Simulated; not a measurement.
CH$_{5}$AlO: several calculations on one system

Part 1: Relaxation

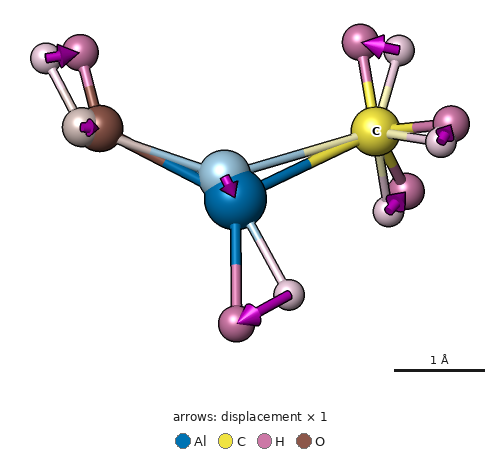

A relaxation of CH₅AlO. The starting structure is drawn faded, the final one solid; purple arrows show the displacements, at their true length. The two geometries are superimposed by the best rigid fit.

Style: ball-and-stick. Shown at a tilt.

The run was meant to prepare an end point of a later path (reaction) calculation, from a guessed geometry; whether the relaxed structure still is that end point isn't judged here.

All numbers below come from RKS PBE0-D4/def2-SVP. Set-up: no spin polarisation; force threshold 0.03 eV/Å; at most 50 steps.

What did the optimiser do to the structure, and how much energy did it gain?

The energy falls by 68.5 kJ/mol in 8 geometry steps. Largest force component: 1.7 eV/Å at the start, 0.011 eV/Å at the end. The atom that moves furthest after the best rigid fit is an H atom (0.79 Å). Largest moves by element: H 0.79 Å, Al 0.28 Å, O 0.22 Å, C 0.03 Å. Near-neighbour distances that change, for instance: Al–H 1.550 → 1.585 Å, Al–C 1.939 → 1.952 Å, Al–O 1.695 → 1.707 Å. Bond angles that change, for instance: C–Al–H 85.0° → 123.2°, H–Al–O 133.5° → 113.7°, C–Al–O 141.2° → 123.1°. The run took 22 s on 1 thread of Arm Neoverse V1, with other jobs on the host, peak memory 0.14 GiB.

Part 2: Relaxation

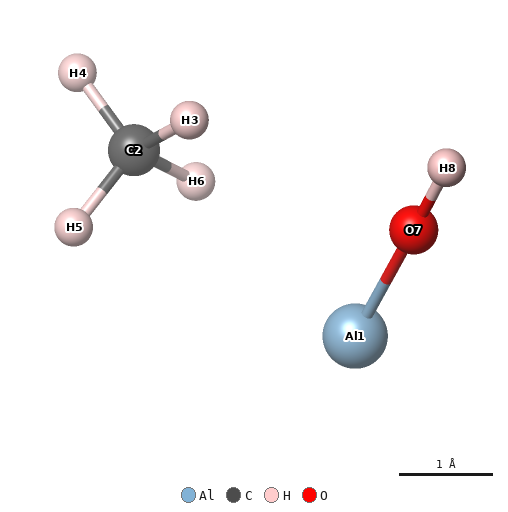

Starting structure of CH$_{5}$AlO. Style: ball-and-stick. Shown at a tilt.

The run was meant to prepare an end point of a later path (reaction) calculation, from a guessed geometry; whether the relaxed structure still is that end point isn't judged here.

Theory: RKS PBE0-D4/def2-SVP.

The input:
```yaml
crystal:
  periodic: [false, false, false]
  atoms:
    - { symbol: Al, position_ang: [-0.178058, 0.790276, -0.968997] }
    - { symbol: C, position_ang: [1.468414, -0.079543, 1.603454] }
    - { symbol: H, position_ang: [0.440072, -0.46256, 1.643802] }
    - { symbol: H, position_ang: [2.095156, -0.629374, 2.319845] }
    - { symbol: H, position_ang: [1.479888, 0.990551, 1.851582] }
    - { symbol: H, position_ang: [1.873422, -0.214864, 0.584599] }
    - { symbol: O, position_ang: [-1.376364, -0.299515, -0.490263] }
    - { symbol: H, position_ang: [-2.024429, -0.941671, -0.219521] }
basis:
  gaussian: { orbitals: def2-SVP }
hamiltonian:
  xc: pbe0
  dispersion: d4
relax:
  f_tol: 0.03
  max_steps: 50
output:
  orbitals: {}
```

Command:
```bash
dft run input.yaml --threads 1 --pin off --max-ram 2048MiB --backend cpu --events-out ev --progress --plain --runs-dir out
```

**Where does the relaxation end?**

Al1 moves most after the best rigid fit: 1.19 Å. By element the largest moves are Al 1.19 Å, H 0.76 Å, C 0.12 Å, O 0.05 Å. Over 15 accepted moves (17 points after the start) the energy falls by 8.31 kJ/mol. The largest force component goes from 0.21 to 0.028 eV/Å. The line search rejected the trial steps at points 3, 7 of the run, counted from 0. The forces were under the threshold at step 6 (counted from 0), but the run went on from there. Cost: 39 s on 1 thread of Arm Neoverse V1 (shared host), peak memory 0.14 GiB.

The structure at the end:

```xyz
8

Al   -1.1044    0.8640   -1.7102
C     1.5712   -0.1106    1.6635
H     0.6846   -0.1478    1.0163
H     1.5182   -0.9108    2.4150
H     1.6155    0.8624    2.1714
H     2.4758   -0.2439    1.0545
O    -1.3977   -0.2603   -0.4841
H    -1.5850   -0.8997    0.1981
```

After the run, drawn alike:

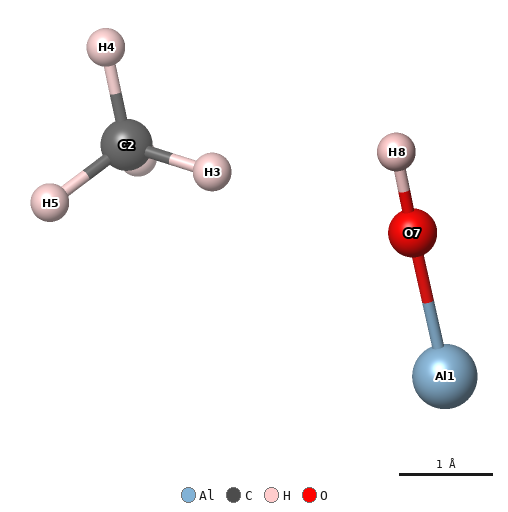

Limits of the set-up: the start holds two separate molecules, 2.8 Å apart at their closest, whose relative position is a soft coordinate.

Part 3: Path

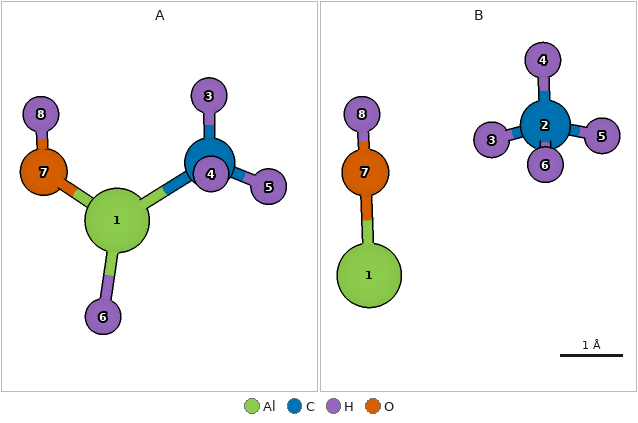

The two relaxed end points of a path for CH5AlO. The picture is a ball-and-stick view, seen at a tilt.

These are results of RKS PBE0-D4/def2-SVP, not measurements.

Settings: 9 movable images; climbing image; force threshold 0.05 eV/Å; iteration limit 60.

Start:
```xyz
8

Al    0.5740   -0.0270   -0.0792
C     0.9996   -0.0684    1.8258
H     0.1450   -0.3293    2.4700
H     1.8064   -0.7942    2.0269
H     1.3804    0.9136    2.1566
H     1.6497    0.2735   -1.2034
O    -0.9948   -0.3084   -0.6903
H    -1.7822   -0.5066   -0.1819
```

End:
```xyz
8

Al   -1.2369    0.8724   -1.6182
C     1.5979   -0.0834    1.6285
H     0.6939   -0.1447    1.0077
H     1.6138   -0.9146    2.3474
H     1.6053    0.8696    2.1747
H     2.4879   -0.1411    0.9870
O    -1.4273   -0.3146   -0.4316
H    -1.5565   -0.9902    0.2289
```

### What barrier does the band find between them, and by what path?

The highest point, image 5, lies 80.0 kcal/mol above the start and 68.9 kcal/mol above the end; the end is at +11.1 kcal/mol relative to the start. Image 3 lies below both ends, at −0.5 kcal/mol, which points to an intermediate minimum that so few images don't resolve. Breaking: Al1–C2 (1.95 → 2.16 at the top → 4.41 Å), Al1–H6 (1.58 → 1.58 at the top → 4.66 Å). Forming: C2–H6 (3.12 → 1.73 at the top → 1.10 Å). The band converged in 46 iterations, with a climbing image at the top. At the top, the vibrational analysis gives one imaginary mode (1425i cm⁻¹), as a transition state must have.

Energies of the converged images:

```csv
image,path (Å),E (kcal/mol)
0,0.00,0.0
1,1.17,0.1
2,2.33,0.1
3,3.50,-0.5
4,4.66,7.2
5,5.83,80.0
6,6.91,17.2
7,7.98,11.8
8,9.06,11.5
9,10.14,11.1
10,11.21,11.1
```

The geometry at the top of the path:

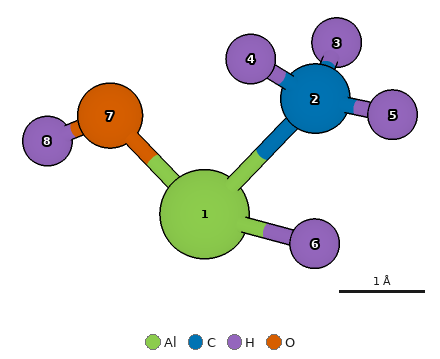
